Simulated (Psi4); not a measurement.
Geometry relaxation of HfHCl2O (part 1 of 3)

- system: HfHCl2O, multiplicity 2
- method: CAM-B3LYP/def2-SVP, UKS (Psi4 1.11)

The run did not end well.

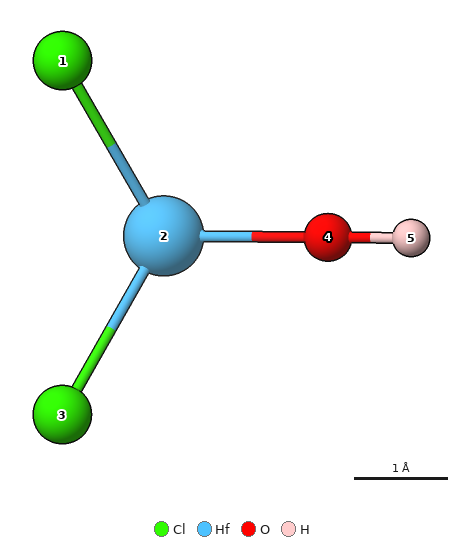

Figure 1. The input geometry (ball-and-stick view, seen on its broad side; atoms are numbered from 1 in the order of the input). Sticks mark near contacts.

What the run reported

- outcome: not converged
- hardware: 1 thread of AMD EPYC (Zen 3), 128 GiB of memory available, shared host
- wall time: 9.2 min
- peak memory: 0.61 GiB

What went wrong

The run did not converge: “Could not converge geometry optimization in 50 iterations.” Its last values are not results.

Input file (calc.in)
```
memory 1600 mb

molecule {
  0 2
  Cl
  Hf 1 2.336828
  Cl 2 2.336802 1 109.73163
  O 2 1.881468 3 109.21241 1 119.67939
  H 4 0.95258 1 140.16196 2 -179.98239
  symmetry c1
}

set basis def2-SVP
set reference uks
set geom_maxiter 50

optimize("cam-b3lyp")
print_variables()
```

Run as:
```bash
psi4 calc.in calc.out -n 1
```

The program's output
```
Psi4 1.11 release

gradient() will perform analytic gradient computation.

   => Loading Basis Set <=

    Name: DEF2-SVP
    Role: ORBITAL
    Keyword: BASIS

    !!!  WARNING: ECP capability is in beta. Please check occupations closely.  !!!

         ---------------------------------------------------------
                                   SCF
                              UKS Reference
                        1 Threads,   1525 MiB Core
         ---------------------------------------------------------

  ==> Geometry <==

    Molecular point group: c1
    Full point group: C1

    Geometry (in Angstrom), charge = 0, multiplicity = 2:

       Center              X                  Y                   Z               Mass
    ------------   -----------------  -----------------  -----------------  -----------------
         CL           0.101291437681     0.230470495485    -2.174633294911    34.968852682000
         HF           0.101291437681     0.230470495485     0.162194705089   179.946557000000
         CL           0.101291437681    -1.969124559698     0.951133980583    34.968852682000
         O           -1.442305224493     1.110259701284     0.781227929490    15.994914619570
         H           -2.224182964096     1.555683284358     1.093755829611     1.007825032230

  Running in c1 symmetry.

  Rotational constants: A =      0.10078  B =      0.05981  C =      0.04254 [cm^-1]
  Rotational constants: A =   3021.41896  B =   1793.20070  C =   1275.30108 [MHz]
  Nuclear repulsion =  212.084606259519575

  Charge       = 0
  Multiplicity = 2
  Electrons    = 55
  Nalpha       = 28
  Nbeta        = 27

  ==> Algorithm <==

  SCF Algorithm Type is DF.
  DIIS enabled.
  MOM disabled.
  Fractional occupation disabled.
  Guess Type is SAD.
  Energy threshold   = 1.00e-08
  Density threshold  = 1.00e-08
  Integral threshold = 1.00e-12

  ==> Primary Basis <==

  Basis Set: DEF2-SVP
    Blend: DEF2-SVP
    Number of shells: 37
    Number of basis functions: 87
    Number of Cartesian functions: 95
    Spherical Harmonics?: true
    Max angular momentum: 3

  Core potential: DEF2-SVP
    Number of shells: 4
    Number of ECP primitives: 10
    Number of ECP core electrons: 60
    Max angular momentum: 3

  ==> DFT Potential <==

   => LibXC <=

    Version 7.1.2

   => Composite Functional: CAM-B3LYP <=

    CAM-B3LYP Hyb-GGA Exchange-Correlation Functional

    Deriv               =              1
    GGA                 =           TRUE
    Meta                =          FALSE

    Exchange Hybrid     =           TRUE
    MP2 Hybrid          =          FALSE

   => Exchange Functionals <=

    0.3500         Becke 88 [omega = 0.3300]
    0.4600   Short-range recipe for B88 functional - erf [omega = 0.3300]

   => Exact (HF) Exchange <=

    0.4600            HF,LR [omega = 0.3300]
    0.1900               HF

   => Correlation Functionals <=

    0.1900   Vosko, Wilk & Nusair (VWN5)
    0.8100   Lee, Yang & Parr

   => LibXC Density Thresholds  <==

    XC_HYB_GGA_XC_CAM_B3LYP:  1.00E-14

   => Molecular Quadrature <=

    Radial Scheme          =       TREUTLER
    Pruning Scheme         =           NONE
    Nuclear Scheme         =       TREUTLER

    Blocking Scheme        =         OCTREE
    BS radius alpha        =              1
    Pruning alpha          =              1
    Radial Points          =             75
    Spherical Points       =            302
    Total Points           =         109063
    Total Blocks           =            905
    Max Points             =            256
    Max Functions          =             83
    Weights Tolerance      =       1.00E-15

   => Loading Basis Set <=

    Name: (DEF2-SVP AUX)
    Role: JKFIT
    Keyword: DF_BASIS_SCF

  ==> Integral Setup <==

  DFHelper Memory: AOs need 0.097 GiB; user supplied 0.924 GiB.
  SCF_SUBTYPE=INCORE selected. In-core MEM_DF algorithm will be used.
  Using in-core AOs.

  ==> MemDFJK: Density-Fitted J/K Matrices <==

    J tasked:                   Yes
    K tasked:                   Yes
    wK tasked:                  Yes
    Omega:                3.300E-01
    Memory [MiB]:               946
    Algorithm:                 Core
    Schwarz Cutoff:           1E-12
    Mask sparsity (%):       5.6811
    Fitting Condition:        1E-10

   => Auxiliary Basis Set <=

  Basis Set: (DEF2-SVP AUX)
    Blend: DEF2-UNIVERSAL-JKFIT
    Number of shells: 152
    Number of basis functions: 578
    Number of Cartesian functions: 764
    Spherical Harmonics?: true
    Max angular momentum: 6

  Cached 100.0% of DFT collocation blocks in 0.194 [GiB].

  Minimum eigenvalue in the overlap matrix is 1.2492179613E-02.
  Reciprocal condition number of the overlap matrix is 3.1148069021E-03.
    Using symmetric orthogonalization.

  ==> Pre-Iterations <==

  SCF Guess: Superposition of Atomic Densities via on-the-fly atomic UHF (no occupation information).

   -------------------------
    Irrep   Nso     Nmo
   -------------------------
     A         87      87
   -------------------------
    Total      87      87
   -------------------------

  ==> Iterations <==

                           Total Energy        Delta E     RMS |[F,P]|

   @DF-UKS iter SAD: -1043.44158048862505   -1.04344e+03   0.00000e+00
   @DF-UKS iter   1: -1043.77794499937568   -3.36365e-01   8.73815e-03 DIIS/ADIIS
   @DF-UKS iter   2: -1043.20072162012661    5.77223e-01   1.64224e-02 DIIS/ADIIS
   @DF-UKS iter   3: -1044.02575264072948   -8.25031e-01   1.22395e-03 DIIS/ADIIS
   @DF-UKS iter   4: -1044.03240387349956   -6.65123e-03   4.19310e-04 DIIS/ADIIS
   @DF-UKS iter   5: -1044.03343989933228   -1.03603e-03   1.31308e-04 DIIS/ADIIS
   @DF-UKS iter   6: -1044.03371644446656   -2.76545e-04   7.07319e-05 DIIS
   @DF-UKS iter   7: -1044.03386717715421   -1.50733e-04   3.98534e-05 DIIS
   @DF-UKS iter   8: -1044.03391872832390   -5.15512e-05   2.00598e-05 DIIS
   @DF-UKS iter   9: -1044.03394811294265   -2.93846e-05   1.12884e-05 DIIS
   @DF-UKS iter  10: -1044.03395949251512   -1.13796e-05   6.00442e-06 DIIS
   @DF-UKS iter  11: -1044.03396237519678   -2.88268e-06   2.57261e-06 DIIS
   @DF-UKS iter  12: -1044.03396277260435   -3.97408e-07   1.13309e-06 DIIS
   @DF-UKS iter  13: -1044.03396281113055   -3.85262e-08   5.48859e-07 DIIS
   @DF-UKS iter  14: -1044.03396281783262   -6.70207e-09   2.11100e-07 DIIS
   @DF-UKS iter  15: -1044.03396281978848   -1.95587e-09   8.40560e-08 DIIS
   @DF-UKS iter  16: -1044.03396282019503   -4.06544e-10   5.21081e-08 DIIS
   @DF-UKS iter  17: -1044.03396282028189   -8.68567e-11   2.11857e-08 DIIS
   @DF-UKS iter  18: -1044.03396282030167   -1.97815e-11   1.44837e-08 DIIS
   @DF-UKS iter  19: -1044.03396282031053   -8.86757e-12   6.93110e-09 DIIS
  Energy and wave function converged.

  ==> Post-Iterations <==

   Electrons on quadrature grid:
      Nalpha   =   27.9999949396 ; deviation = -5.060e-06
      Nbeta    =   26.9999935257 ; deviation = -6.474e-06
      Ntotal   =   54.9999884652 ; deviation = -1.153e-05

   @Spin Contamination Metric:   1.117553806E-03
   @S^2 Expected:                7.500000000E-01
   @S^2 Observed:                7.511175538E-01
   @S   Expected:                5.000000000E-01
   @S   Observed:                5.000000000E-01

    Orbital Energies [Eh]
    ---------------------

    Alpha Occupied:

       1A   -101.562232     2A   -101.562214     3A    -19.235537
       4A     -9.518082     5A     -9.518070     6A     -7.282876
       7A     -7.282866     8A     -7.280794     9A     -7.280783
      10A     -7.280495    11A     -7.280484    12A     -2.603204
      13A     -1.452030    14A     -1.441755    15A     -1.436517
      16A     -1.055196    17A     -0.880114    18A     -0.872904
      19A     -0.604574    20A     -0.450213    21A     -0.446102
      22A     -0.437129    23A     -0.420120    24A     -0.406562
      25A     -0.394080    26A     -0.391241    27A     -0.380923
      28A     -0.235022

    Alpha Virtual:

      29A     -0.015687    30A     -0.003906    31A      0.015103
      32A      0.029853    33A      0.038815    34A      0.046501
      35A      0.071531    36A      0.080309    37A      0.155195
      38A      0.181608    39A      0.210382    40A      0.222440
      41A      0.231482    42A      0.232939    43A      0.247932
      44A      0.507909    45A      0.563997    46A      0.593074
      47A      0.643771    48A      0.665988    49A      0.672184
      50A      0.693559    51A      0.709271    52A      0.711148
      53A      0.747794    54A      0.757965    55A      0.768935
      56A      0.853365    57A      0.865501    58A      0.874573
      59A      0.888514    60A      0.914754    61A      0.957503
      62A      0.961548    63A      0.962461    64A      1.034242
      65A      1.066042    66A      1.068504    67A      1.075270
      68A      1.134450    69A      1.141320    70A      1.171774
      71A      1.184362    72A      1.191911    73A      1.225542
      74A      1.290839    75A      1.453318    76A      1.510733
      77A      1.646918    78A      1.659015    79A      1.814168
      80A      2.379733    81A      2.682586    82A      2.684707
      83A      3.056346    84A      3.059881    85A      3.798081
      86A     71.091408    87A    705.620318

    Beta Occupied:

       1A   -101.562206     2A   -101.562189     3A    -19.235696
       4A     -9.518043     5A     -9.518032     6A     -7.282802
       7A     -7.282792     8A     -7.280797     9A     -7.280788
      10A     -7.280485    11A     -7.280473    12A     -2.591707
      13A     -1.443831    14A     -1.431520    15A     -1.409212
      16A     -1.055158    17A     -0.879610    18A     -0.872525
      19A     -0.603804    20A     -0.449903    21A     -0.444703
      22A     -0.436324    23A     -0.418635    24A     -0.404580
      25A     -0.393338    26A     -0.391055    27A     -0.380983

    Beta Virtual:

      28A     -0.046987    29A     -0.006103    30A      0.008089
      31A      0.024251    32A      0.041926    33A      0.044339
      34A      0.053607    35A      0.073399    36A      0.081372
      37A      0.158757    38A      0.181938    39A      0.218086
      40A      0.222766    41A      0.231666    42A      0.239125
      43A      0.247439    44A      0.535763    45A      0.565546
      46A      0.597795    47A      0.652531    48A      0.669926
      49A      0.679155    50A      0.708358    51A      0.713136
      52A      0.718855    53A      0.752483    54A      0.759700
      55A      0.781748    56A      0.853250    57A      0.865874
      58A      0.875016    59A      0.891156    60A      0.921088
      61A      0.960505    62A      0.962369    63A      0.965302
      64A      1.037936    65A      1.067360    66A      1.070119
      67A      1.077192    68A      1.136849    69A      1.143223
      70A      1.177299    71A      1.185442    72A      1.192248
      73A      1.229394    74A      1.296724    75A      1.454673
      76A      1.513855    77A      1.647971    78A      1.659168
      79A      1.816491    80A      2.379844    81A      2.682147
      82A      2.684157    83A      3.056441    84A      3.059843
      85A      3.798256    86A     71.068205    87A    705.525633

    Final Occupation by Irrep:
              A
    DOCC [    27 ]
    SOCC [     1 ]
    NA   [    28 ]
    NB   [    27 ]

  @DF-UKS Final Energy: -1044.03396282031053

   => Energetics <=

    Nuclear Repulsion Energy =            212.0846062595195747
    One-Electron Energy =               -1877.4574102002095515
    Two-Electron Energy =                 675.2661600567292908
    DFT Exchange-Correlation Energy =     -53.9273189363498204
    Empirical Dispersion Energy =           0.0000000000000000
    VV10 Nonlocal Energy =                  0.0000000000000000
    Total Energy =                      -1044.0339628203105349

  UHF NO Occupations:
  HONO-2 :   26  A 1.9999060
  HONO-1 :   27  A 1.9997324
  HONO-0 :   28  A 1.0000000
  LUNO+0 :   29  A 0.0002676
  LUNO+1 :   30  A 0.0000940
  LUNO+2 :   31  A 0.0000878
  LUNO+3 :   32  A 0.0000719

Computation Completed

Properties will be evaluated at   0.000000,   0.000000,   0.000000 [a0]

Properties computed using the SCF density matrix

 Multipole Moments:

 ------------------------------------------------------------------------------------
     Multipole            Electronic (a.u.)      Nuclear  (a.u.)        Total (a.u.)
 ------------------------------------------------------------------------------------

 L = 1.  Multiply by 2.5417464519 to convert [e a0] to [Debye]
 Dipole X            :         16.8688937          -17.2025901           -0.3336964
 Dipole Y            :         31.8235379          -30.9040373            0.9195006
 Dipole Z            :         22.3963937          -21.7499401            0.6464536
 Magnitude           :                                                    1.1724917

 ------------------------------------------------------------------------------------

	total time  =         14 seconds =       0.23 minutes

         ------------------------------------------------------------
                                   SCF GRAD
         ------------------------------------------------------------

  ==> Geometry <==

    Molecular point group: c1
    Full point group: C1

    Geometry (in Angstrom), charge = 0, multiplicity = 2:

       Center              X                  Y                   Z               Mass
    ------------   -----------------  -----------------  -----------------  -----------------
         CL           0.101291437681     0.230470495485    -2.174633294911    34.968852682000
         HF           0.101291437681     0.230470495485     0.162194705089   179.946557000000
         CL           0.101291437681    -1.969124559698     0.951133980583    34.968852682000
         O           -1.442305224493     1.110259701284     0.781227929490    15.994914619570
         H           -2.224182964096     1.555683284358     1.093755829611     1.007825032230

  Nuclear repulsion =  212.084606259519575

  ==> Basis Set <==

  Basis Set: DEF2-SVP
    Blend: DEF2-SVP
    Number of shells: 37
    Number of basis functions: 87
    Number of Cartesian functions: 95
    Spherical Harmonics?: true
    Max angular momentum: 3

  Core potential: DEF2-SVP
    Number of shells: 4
    Number of ECP primitives: 10
    Number of ECP core electrons: 60
    Max angular momentum: 3

  ==> DFJKGrad: Density-Fitted SCF Gradients <==
```
